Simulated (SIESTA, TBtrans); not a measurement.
# Transport through 1 layer of Rh in Ag(111), on the host's in-plane sites, first of a series, part 3 of 3

Aim: the trend of the conductance over a series that starts from 1 layer of Rh in Ag(111), on the host's in-plane sites. The current runs along the third cell vector; the first and last atoms are layers of the leads.

SIESTA 5.4.2 and TBtrans 5.4.2; PBE, numerical atomic orbitals (DZP), PseudoDojo norm-conserving files converted to PSML; Green functions with half-infinite leads (the session's first sound run).

So far, conductance (G₀): step 4 (transmission at zero bias, 15 atoms, case layers 1) 0.632; step 6 (2 layers of Rh in Ag(111), on the host's in-plane sites, case …) 0.531; step 8 (3 layers of Rh in Ag(111), on the host's in-plane sites, case …) 0.660.

## Step 10: T(E) at 0 V, 18 atoms, case layers 4

This step: PBE, numerical atomic orbitals (DZP), PseudoDojo norm-conserving files converted to PSML; Hamiltonian of the periodic cell between leads' self-energies (TBtrans 5.4.2).

The input, TBT.fdf:

```
TS.Voltage 0 eV
TBT.HS DEV.TSHS
%block TBT.k
  18 0 0 0.0
  0 18 0 0.0
  0 0 1 0.0
%endblock TBT.k
%block TBT.Contour.line
  from -1.02 eV to 1.02 eV
  delta 0.04 eV
  method mid-rule
%endblock TBT.Contour.line
TBT.T.Bulk true
TBT.DOS.Gf true
TBT.T.Eig 0
TBT.Elecs.Eta 0.0001 eV
%include DEV.fdf
```

Run with:

```bash
> OMP_NUM_THREADS=1 mpirun -n 4 tbtrans TBT.fdf > s3.tbt0.out
```

Output:

```text
[set-up: chosen lines alone; mixer, timer, moment and ruler lines and repeats of a warning are left out throughout]
                           *  WELCOME TO TBtrans  *
reinit: Reading from file TBT.fdf
reinit: System Label: DEV
tbt: Number of transport k-points = 164
tbt: Electronic temperature (reference)             =  300.0000 K
tbt: No applied bias
tbt:           >> Electrodes <<
tbt: >> Left
tbt:   Chemical shift                               =    0.000000 eV
tbt:   Electronic temperature                       =  300.000000 K
[...]
tbt:   Electronic temperature                       =  300.000000 K
tbt:   Electrode self-energy imaginary Eta          =  0.1000E-03 eV
ts:              >> TBtrans contour <<
 Left principal cell is perfect!
 Right principal cell is perfect!
Region (12): [A]-device
  [ 4 -- 15 ]
  [ 1 -- 3 ]
  [ 4 -- 6 ]
  [ 16 -- 18 ]
  [ 13 -- 15 ]
Region (5): [TRI] device region
tbt: [memory] sum of electrode and sparse: 6.008 MB
tbt: Estimated file size of DEV.TBT.nc: 11.018 MB
[...]
Currents (ensure entire Fermi function window):
Left -> Right, V [V] / I [A]:  0.00000     V /  0.00000     A
Left -> Right, V [V] / P [W]:  0.00000     V /  0.00000     W
```

The job ended after 60 s (4 MPI ranks of Arm Neoverse V1, shared host; peak memory 0.21 GiB).

One spin. Table of transmission by energy, zero at the Fermi level:

| energy (eV) | transmission |
| --- | --- |
| -1.000 | 0.487 |
| -0.880 | 0.443 |
| -0.760 | 0.465 |
| -0.680 | 0.484 |
| -0.640 | 0.472 |
| -0.520 | 0.339 |
| -0.400 | 0.483 |
| -0.360 | 0.489 |
| -0.280 | 0.443 |
| -0.160 | 0.447 |
| -0.040 | 0.559 |
| 0.000 | 0.528 |
| 0.040 | 0.546 |
| 0.160 | 0.631 |
| 0.280 | 0.612 |
| 0.400 | 0.594 |
| 0.520 | 0.667 |
| 0.560 | 0.711 |
| 0.640 | 0.655 |
| 0.760 | 0.584 |
| 0.880 | 0.546 |
| 1.000 | 0.589 |

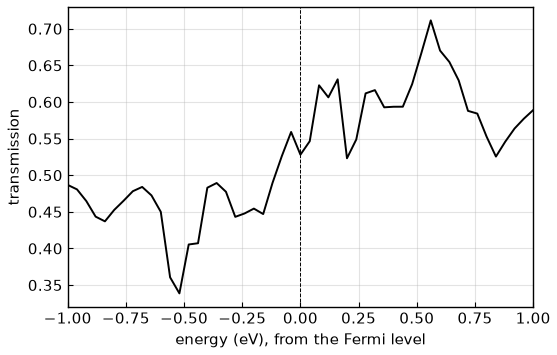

Transmission, plotted against energy.

The conductance is 0.547 G0, 14 % under that of the case layers 1. Per area that is a resistance of 0.00176 Ω µm², or 0.575 fΩ m² once the contact resistance of the lead's 0.8113 channels (thermal mean) is taken off.

## Step 11: Self-consistent junction, 0 V, 18 atoms, case layers 5

This step: PBE, numerical atomic orbitals (DZP), PseudoDojo norm-conserving files converted to PSML; periodic run of the junction (SIESTA 5.4.2).

System of this step: 5 layers of Rh in Ag(111), on the host's in-plane sites. The cell holds 18 atoms: 13 Ag and 5 Rh. Cell: a = 2.934 Å, b = 2.934 Å, c = 40.565 Å, α = 90.0°, β = 90.0°, γ = 60.0°. Regions: left electrode layer, 3 atoms (3 Ag); scattering region, 12 atoms (7 Ag and 5 Rh); right electrode layer, 3 atoms (3 Ag). The structure's axis is c.

Changed here: layers 5.

The input, DEV.fdf:

```
SystemLabel DEV
NumberOfAtoms 18
NumberOfSpecies 2
%block ChemicalSpeciesLabel
  1 47 Ag
  2 45 Rh
%endblock ChemicalSpeciesLabel
LatticeConstant 1.0 Ang
%block LatticeVectors
  2.934493 0.000000 0.000000
  1.467247 2.541346 0.000000
  0.000000 0.000000 40.564981
%endblock LatticeVectors
AtomicCoordinatesFormat Ang
%block AtomicCoordinatesAndAtomicSpecies
  0.000000 0.000000 1.198002 1
  1.467247 0.847115 3.594005 1
  2.934493 1.694230 5.990009 1
  0.000000 0.000000 8.386013 1
  1.467247 0.847115 10.782016 1
  2.934493 1.694230 13.178020 1
  0.000000 0.000000 15.317715 2
  1.467247 0.847115 17.201102 2
  2.934493 1.694230 19.084488 2
  0.000000 0.000000 20.967875 2
  1.467247 0.847115 22.851262 2
  2.934493 1.694230 24.990957 1
  0.000000 0.000000 27.386961 1
  1.467247 0.847115 29.782964 1
  2.934493 1.694230 32.178968 1
  0.000000 0.000000 34.574972 1
  1.467247 0.847115 36.970975 1
  2.934493 1.694230 39.366979 1
%endblock AtomicCoordinatesAndAtomicSpecies
XC.Functional GGA
XC.Authors PBE
PAO.BasisSize DZP
PAO.EnergyShift 0.01 Ry
PAO.SplitNorm 0.15
Mesh.Cutoff 300 Ry
ElectronicTemperature 300 K
Spin non-polarized
MaxSCFIterations 200
SCF.MustConverge true
SCF.DM.Tolerance 0.0001
SCF.H.Tolerance 0.001 eV
SCF.Mixer.Method Pulay
SCF.Mixer.Weight 0.05
SCF.Mixer.History 10
WriteMullikenPop 1
%block kgrid.MonkhorstPack
  10 0 0 0.0
  0 10 0 0.0
  0 0 2 0.0
%endblock kgrid.MonkhorstPack
%block TS.Elecs
  Left
  Right
%endblock TS.Elecs
%block TS.Elec.Left
  HS ELEC.TSHS
  DM-init bulk
  chemical-potential Left
  semi-inf-direction -A3
  electrode-position 1
  bulk true
  Eta 0.0001 eV
  Out-of-core true
  tbt.Out-of-core false
%endblock TS.Elec.Left
%block TS.Elec.Right
  HS ELEC.TSHS
  DM-init bulk
  chemical-potential Right
  semi-inf-direction +A3
  electrode-position end -1
  bulk true
  Eta 0.0001 eV
  Out-of-core true
  tbt.Out-of-core false
%endblock TS.Elec.Right
%block TS.ChemPots
  Left
  Right
%endblock TS.ChemPots
%block TS.ChemPot.Left
  mu V/2
  contour.eq
    begin
      C-Left
      T-Left
    end
%endblock TS.ChemPot.Left
%block TS.Contour.C-Left
  part circle
  from -110.0 eV + V/2 to -10 kT + V/2
  points 40
  method g-legendre
%endblock TS.Contour.C-Left
%block TS.Contour.T-Left
  part tail
  from prev to inf
  points 10
  method g-fermi
%endblock TS.Contour.T-Left
%block TS.ChemPot.Right
  mu -V/2
  contour.eq
    begin
      C-Right
      T-Right
    end
%endblock TS.ChemPot.Right
%block TS.Contour.C-Right
  part circle
  from -110.0 eV - V/2 to -10 kT - V/2
  points 40
  method g-legendre
%endblock TS.Contour.C-Right
%block TS.Contour.T-Right
  part tail
  from prev to inf
  points 10
  method g-fermi
%endblock TS.Contour.T-Right
TS.Elecs.Neglect.Principal true
TS.Contours.Eq.Pole 2.5 eV
%block TS.Contours.nEq
  neq
%endblock TS.Contours.nEq
%block TS.Contour.nEq.neq
  part line
  from -|V|/2 - 5 kT to |V|/2 + 5 kT
  delta 0.02 eV
  method mid-rule
%endblock TS.Contour.nEq.neq
Diag.ParallelOverK true
SaveElectrostaticPotential true
DM.UseSaveDM true
SolutionMethod diagon
TS.HS.Save true
```

Run with:

```bash
> OMP_NUM_THREADS=1 mpirun -n 4 siesta DEV.fdf > s4.scf0.out
```

Output:

```text
[...]
initatomlists: Number of atoms, orbitals, and projectors:     18   342   324
siesta: k-grid: Number of k-points = 116
Attempting to read DM from file... Failed...
InitMesh: MESH = 30 x 30 x 432 = 388800
[...]
iscf     Eharris(eV)        E_KS(eV)     FreeEng(eV)     dDmax    Ef(eV) dHmax(eV)
[...]
scf:   27   -70773.165291   -70773.165287   -70773.200879  0.000086 -2.441754  0.002800
   scf:   28   -70773.165291   -70773.165289   -70773.200879  0.000055 -2.441761  0.001138
   scf:   29   -70773.165292   -70773.165290   -70773.200879  0.000031 -2.441822  0.001123
   scf:   30   -70773.165295   -70773.165293   -70773.200879  0.000057 -2.441832  0.000995
[...]
SCF Convergence by DM+H criterion
max |DM_out - DM_in|         :     0.0000565123
max |H_out - H_in|      (eV) :     0.0009947052
SCF cycle converged after 30 iterations
siesta:         Total =  -70773.165293
siesta:         Fermi =      -2.441832
Job completed
```

Run time: 3.1 min. Hardware: 4 MPI ranks; peak memory 1 GiB.

Counted from each run's Fermi level, the end layer's on-site energies lie 0.015 eV from those of the bulk electrode, a small step on average. The largest force on an atom between the electrode layers is 1.3 eV/Å, so this geometry lies well off its minimum at this level.

## Step 12: Transmission at zero bias, 18 atoms, case layers 5

This step: PBE, numerical atomic orbitals (DZP), PseudoDojo norm-conserving files converted to PSML; Hamiltonian of the periodic cell between leads' self-energies (TBtrans 5.4.2).

TBT.fdf is that of step 10.

Run with:

```bash
> OMP_NUM_THREADS=1 mpirun -n 4 tbtrans TBT.fdf > s4.tbt0.out
```

Output:

```text
[set-up: chosen lines alone; mixer, timer, moment and ruler lines and repeats of a warning are left out throughout]
                           *  WELCOME TO TBtrans  *
reinit: Reading from file TBT.fdf
reinit: System Label: DEV
tbt: Number of transport k-points = 164
tbt: Electronic temperature (reference)             =  300.0000 K
tbt: No applied bias
tbt:           >> Electrodes <<
tbt: >> Left
tbt:   Chemical shift                               =    0.000000 eV
tbt:   Electronic temperature                       =  300.000000 K
[...]
tbt:   Electronic temperature                       =  300.000000 K
tbt:   Electrode self-energy imaginary Eta          =  0.1000E-03 eV
ts:              >> TBtrans contour <<
 Left principal cell is perfect!
 Right principal cell is perfect!
Region (12): [A]-device
  [ 4 -- 15 ]
  [ 1 -- 3 ]
  [ 4 -- 6 ]
  [ 16 -- 18 ]
  [ 13 -- 15 ]
Region (5): [TRI] device region
tbt: [memory] sum of electrode and sparse: 6.079 MB
tbt: Estimated file size of DEV.TBT.nc: 11.018 MB
[...]
Currents (ensure entire Fermi function window):
Left -> Right, V [V] / I [A]:  0.00000     V /  0.00000     A
Left -> Right, V [V] / P [W]:  0.00000     V /  0.00000     W
```

Wall time 61 s (4 MPI ranks); peak memory 0.22 GiB.

One spin. The transmission by energy, zero at the Fermi level:

| energy (eV) | transmission |
| --- | --- |
| -1.000 | 0.389 |
| -0.920 | 0.404 |
| -0.800 | 0.476 |
| -0.720 | 0.502 |
| -0.600 | 0.444 |
| -0.520 | 0.484 |
| -0.400 | 0.574 |
| -0.320 | 0.564 |
| -0.200 | 0.543 |
| -0.120 | 0.455 |
| 0.000 | 0.474 |
| 0.120 | 0.626 |
| 0.200 | 0.528 |
| 0.280 | 0.514 |
| 0.320 | 0.508 |
| 0.400 | 0.477 |
| 0.480 | 0.520 |
| 0.600 | 0.552 |
| 0.680 | 0.627 |
| 0.720 | 0.593 |
| 0.800 | 0.579 |
| 0.880 | 0.562 |
| 1.000 | 0.561 |

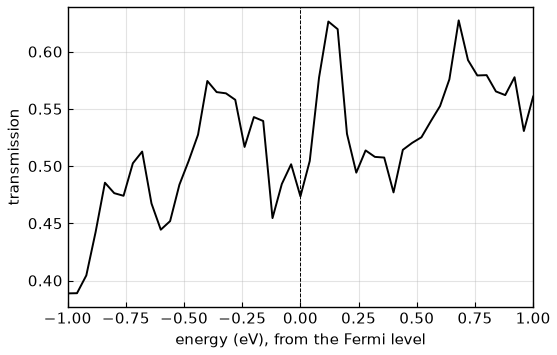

Transmission against energy.

The conductance is 0.498 G0, 21 % under that of the case layers 1. Per area that is a resistance of 0.00193 Ω µm², or 0.745 fΩ m² once the contact resistance of the lead's 0.8113 channels (thermal mean) is taken off.

## Step 13: Self-consistent junction, 0 V, 18 atoms, case layers 6

This step: PBE, numerical atomic orbitals (DZP), PseudoDojo norm-conserving files converted to PSML; periodic run of the junction (SIESTA 5.4.2).

System of this step: 6 layers of Rh in Ag(111), on the host's in-plane sites. The cell holds 18 atoms: 12 Ag and 6 Rh. Its edges and angles: a = 2.934 Å, b = 2.934 Å, c = 40.052 Å, α = 90.0°, β = 90.0°, γ = 60.0°. Regions: left electrode layer, 3 atoms (3 Ag); scattering region, 12 atoms (6 Ag and 6 Rh); right electrode layer, 3 atoms (3 Ag). The structure's axis is c.

Changed here: layers 6.

DEV.fdf, as its differences from that of step 11:

```diff
@@ -11,3 +11,3 @@
   1.467247 2.541346 0.000000
-  0.000000 0.000000 40.564981
+  0.000000 0.000000 40.052364
 %endblock LatticeVectors
@@ -26,9 +26,9 @@
   1.467247 0.847115 22.851262 2
-  2.934493 1.694230 24.990957 1
-  0.000000 0.000000 27.386961 1
-  1.467247 0.847115 29.782964 1
-  2.934493 1.694230 32.178968 1
-  0.000000 0.000000 34.574972 1
-  1.467247 0.847115 36.970975 1
-  2.934493 1.694230 39.366979 1
+  2.934493 1.694230 24.734649 2
+  0.000000 0.000000 26.874344 1
+  1.467247 0.847115 29.270347 1
+  2.934493 1.694230 31.666351 1
+  0.000000 0.000000 34.062355 1
+  1.467247 0.847115 36.458358 1
+  2.934493 1.694230 38.854362 1
 %endblock AtomicCoordinatesAndAtomicSpecies
```

Run with:

```bash
> OMP_NUM_THREADS=1 mpirun -n 4 siesta DEV.fdf > s5.scf0.out
```

Output:

```text
[...]
initatomlists: Number of atoms, orbitals, and projectors:     18   342   324
siesta: k-grid: Number of k-points = 116
Attempting to read DM from file... Failed...
InitMesh: MESH = 30 x 30 x 432 = 388800
[...]
iscf     Eharris(eV)        E_KS(eV)     FreeEng(eV)     dDmax    Ef(eV) dHmax(eV)
[...]
scf:   28   -69746.178028   -69746.178027   -69746.210448  0.000284 -2.496204  0.003631
   scf:   29   -69746.178028   -69746.178028   -69746.210449  0.000291 -2.496643  0.001500
   scf:   30   -69746.178030   -69746.178029   -69746.210449  0.000021 -2.496653  0.001348
   scf:   31   -69746.178038   -69746.178034   -69746.210449  0.000070 -2.496725  0.000959
[...]
SCF Convergence by DM+H criterion
max |DM_out - DM_in|         :     0.0000702388
max |H_out - H_in|      (eV) :     0.0009586804
SCF cycle converged after 31 iterations
siesta:         Total =  -69746.178034
siesta:         Fermi =      -2.496725
Job completed
```

Wall time 3.2 min (4 MPI ranks); peak memory 1 GiB.

Counted from each run's Fermi level, the end layer's on-site energies lie 0.012 eV from those of the bulk electrode, a small step on average. The largest force on an atom between the electrode layers is 1.3 eV/Å, so this geometry lies well off its minimum at this level.

## Step 14: T(E) at 0 V, 18 atoms, case layers 6

This step: PBE, numerical atomic orbitals (DZP), PseudoDojo norm-conserving files converted to PSML; Hamiltonian of the periodic cell between leads' self-energies (TBtrans 5.4.2).

TBT.fdf is that of step 12.

Run with:

```bash
> OMP_NUM_THREADS=1 mpirun -n 4 tbtrans TBT.fdf > s5.tbt0.out
```

Output:

```text
[set-up: chosen lines alone; mixer, timer, moment and ruler lines and repeats of a warning are left out throughout]
                           *  WELCOME TO TBtrans  *
reinit: Reading from file TBT.fdf
reinit: System Label: DEV
tbt: Number of transport k-points = 164
tbt: Electronic temperature (reference)             =  300.0000 K
tbt: No applied bias
tbt:           >> Electrodes <<
tbt: >> Left
tbt:   Chemical shift                               =    0.000000 eV
tbt:   Electronic temperature                       =  300.000000 K
[...]
tbt:   Electronic temperature                       =  300.000000 K
tbt:   Electrode self-energy imaginary Eta          =  0.1000E-03 eV
ts:              >> TBtrans contour <<
 Left principal cell is perfect!
 Right principal cell is perfect!
Region (12): [A]-device
  [ 4 -- 15 ]
  [ 1 -- 3 ]
  [ 4 -- 6 ]
  [ 16 -- 18 ]
  [ 13 -- 15 ]
Region (5): [TRI] device region
tbt: [memory] sum of electrode and sparse: 6.151 MB
tbt: Estimated file size of DEV.TBT.nc: 11.018 MB
[...]
Currents (ensure entire Fermi function window):
Left -> Right, V [V] / I [A]:  0.00000     V /  0.00000     A
Left -> Right, V [V] / P [W]:  0.00000     V /  0.00000     W
```

Elapsed: 61 s, on 4 MPI ranks; peak memory 0.23 GiB.

One spin. The transmission by energy, zero at the Fermi level:

| energy (eV) | transmission |
| --- | --- |
| -1.000 | 0.351 |
| -0.840 | 0.389 |
| -0.680 | 0.416 |
| -0.520 | 0.438 |
| -0.400 | 0.502 |
| -0.240 | 0.568 |
| -0.080 | 0.628 |
| -0.040 | 0.662 |
| 0.000 | 0.635 |
| 0.080 | 0.645 |
| 0.240 | 0.518 |
| 0.400 | 0.488 |
| 0.520 | 0.509 |
| 0.680 | 0.598 |
| 0.720 | 0.633 |
| 0.840 | 0.608 |
| 1.000 | 0.545 |

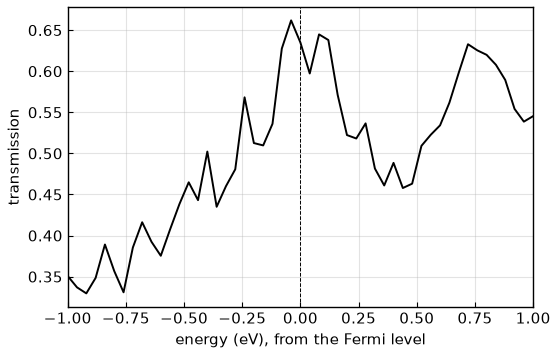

Transmission against energy.

The conductance is 0.630 G0, within 0.5 % of that of the case layers 1. Per area that is a resistance of 0.00153 Ω µm², or 0.342 fΩ m² once the contact resistance of the lead's 0.8113 channels (thermal mean) is taken off.

## Step 15: The series together

The series side by side:

| case | conductance (G₀) |
| --- | --- |
| layers 1 | 0.6323 |
| layers 2 | 0.5314 |
| layers 3 | 0.6599 |
| layers 4 | 0.5466 |
| layers 5 | 0.4984 |
| layers 6 | 0.6298 |

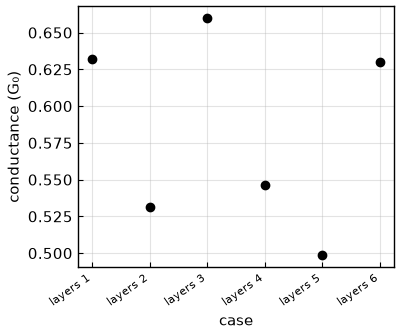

The series as plots.

The runs together. The transmission by energy, zero at the Fermi level:

| energy (eV) | layers 1 | layers 2 | layers 3 | layers 4 | layers 5 | layers 6 |
| --- | --- | --- | --- | --- | --- | --- |
| -1.000 | 0.483 | 0.489 | 0.459 | 0.487 | 0.389 | 0.351 |
| -0.880 | 0.498 | 0.563 | 0.454 | 0.443 | 0.442 | 0.348 |
| -0.800 | 0.496 | 0.573 | 0.454 | 0.453 | 0.476 | 0.357 |
| -0.720 | 0.490 | 0.577 | 0.449 | 0.478 | 0.502 | 0.385 |
| -0.600 | 0.490 | 0.555 | 0.439 | 0.450 | 0.444 | 0.375 |
| -0.400 | 0.463 | 0.540 | 0.460 | 0.483 | 0.574 | 0.502 |
| -0.200 | 0.530 | 0.570 | 0.597 | 0.454 | 0.543 | 0.513 |
| -0.040 | 0.613 | 0.537 | 0.678 | 0.559 | 0.502 | 0.662 |
| 0.000 | 0.667 | 0.531 | 0.661 | 0.528 | 0.474 | 0.635 |
| 0.160 | 0.612 | 0.411 | 0.599 | 0.631 | 0.620 | 0.571 |
| 0.200 | 0.620 | 0.383 | 0.614 | 0.523 | 0.528 | 0.522 |
| 0.280 | 0.633 | 0.348 | 0.583 | 0.612 | 0.514 | 0.537 |
| 0.400 | 0.614 | 0.330 | 0.656 | 0.594 | 0.477 | 0.488 |
| 0.560 | 0.553 | 0.501 | 0.539 | 0.711 | 0.539 | 0.523 |
| 0.600 | 0.570 | 0.528 | 0.520 | 0.670 | 0.552 | 0.534 |
| 0.800 | 0.620 | 0.609 | 0.537 | 0.553 | 0.579 | 0.620 |
| 1.000 | 0.598 | 0.635 | 0.553 | 0.589 | 0.561 | 0.545 |

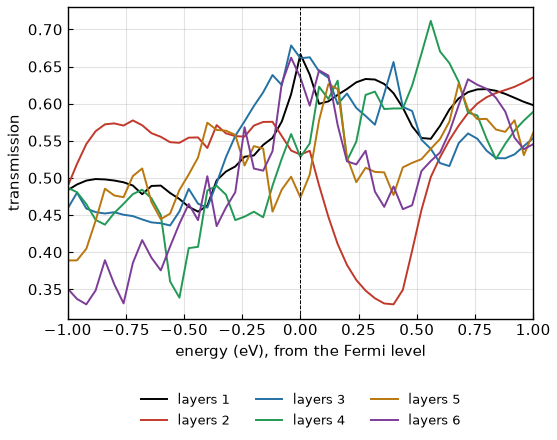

Transmission, plotted against energy.

## Step 16: The series

This step: conductance over a series of junctions (SIESTA post-processed).

The members are gathered to read the trend.

Conductance against layers:

| layers | conductance (G0 = 2e²/h, a cell) |
| --- | --- |
| 1.00 | 0.632 |
| 2.00 | 0.531 |
| 3.00 | 0.660 |
| 4.00 | 0.547 |
| 5.00 | 0.498 |
| 6.00 | 0.630 |

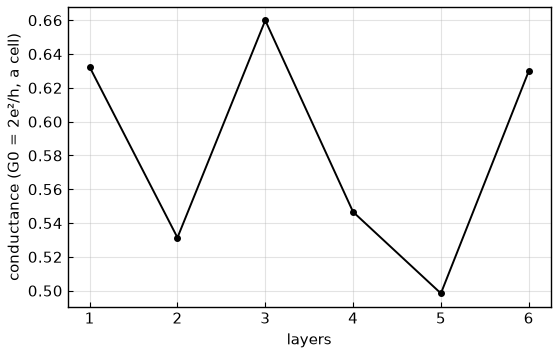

Conductance, plotted against layers.

## Step 17: Outcome

```json
{
 "conductance, layers 1": "0.632 G₀",
 "conductance, layers 6": "0.630 G₀"
}
```

In words: The conductance goes from 0.632 to 0.630 G0 as the number of layers goes from 1 to 6, not monotonically: its largest value, 0.660 G0, lies at 3 and its least, 0.498 G0, at 5. In the case layers 1 the junction passes 78 % of what the lead's channels allow. The geometry stands as built, unrelaxed; at zero bias the first case bears forces up to 0.69 eV/Å on atoms away from the electrode layers. In the case layers 5 T(E) doesn't run one way near the Fermi level; it lies from 0.47 to 0.58 within 0.08 eV. The transverse mesh and the energy step were not refined, so the conductance is not shown to be converged. The film keeps the host's in-plane lattice and layer stacking, a strained phase that need not be stable. Of the session's 22 records, 8 are not shown: repeated electrode runs and relaxations, cycles of the same form as earlier ones, some side tests of settings, or summaries that rest on unsound runs.

[Logs are printed without paths, hosts, clocks, repeated set-up lines and the standing remarks that a program may print on its own settings, such as how far it seeks lower states.]

[Hosts, paths, dates, database ids (printed as entryN), source tags and the programs' standing remarks are cut or masked in the printed files.]

[The hand estimate by Mott's formula is printed only where it lies within 25 % of the full integral.]
